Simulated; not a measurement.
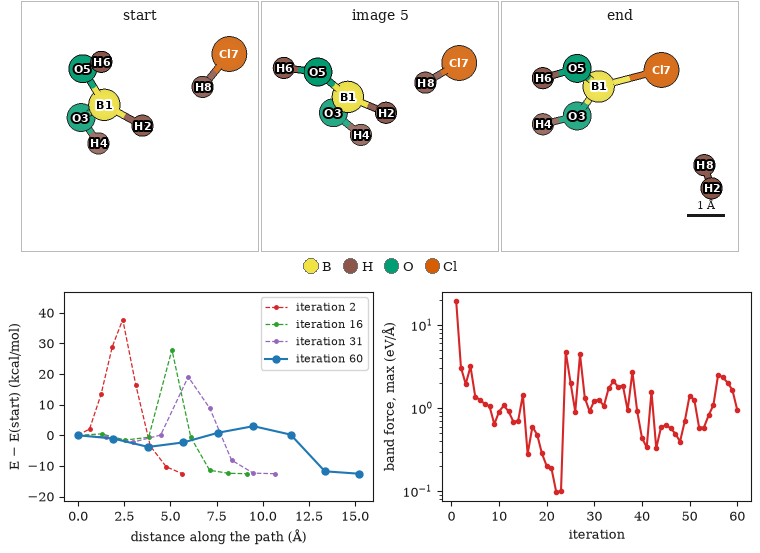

A search for the minimum-energy path of BH$_{4}$O$_{2}$Cl by the nudged elastic band. Images are numbered from 0 (start) to 8 (end). The plot follows the band through its iterations. Style: ball-and-stick. Shown from a free direction.

All numbers below come from an electronic-structure code, RKS revPBE/def2-SVP. Settings: 7 movable images; climbing image; force threshold 0.03 eV/Å; iteration limit 60; starting path through a guess of the saddle point.

Question: Did the band converge, and can the barrier be trusted?

Answer: The result isn't final. The band hadn't converged when the run stopped after 60 iterations. The largest component of the band force went from 19 to 0.95 eV/Å. The barrier read from it is provisional: over the last two iterations the highest image moved from 5.6 kcal/mol to 3.0 kcal/mol. The first iteration put the highest image at 75.9 kcal/mol. Relative to the start the highest point is image 5 at +3.0 kcal/mol and the end lies at −12.5 kcal/mol, but the profile dips to −3.8 kcal/mol at image 2 on the way, so there may be an intermediate minimum, or an end is no minimum.

Cost: 5.9 min on 1 thread of Intel(R) Xeon(R) 6975P-C (Granite Rapids) (shared host), peak memory 0.12 GiB.
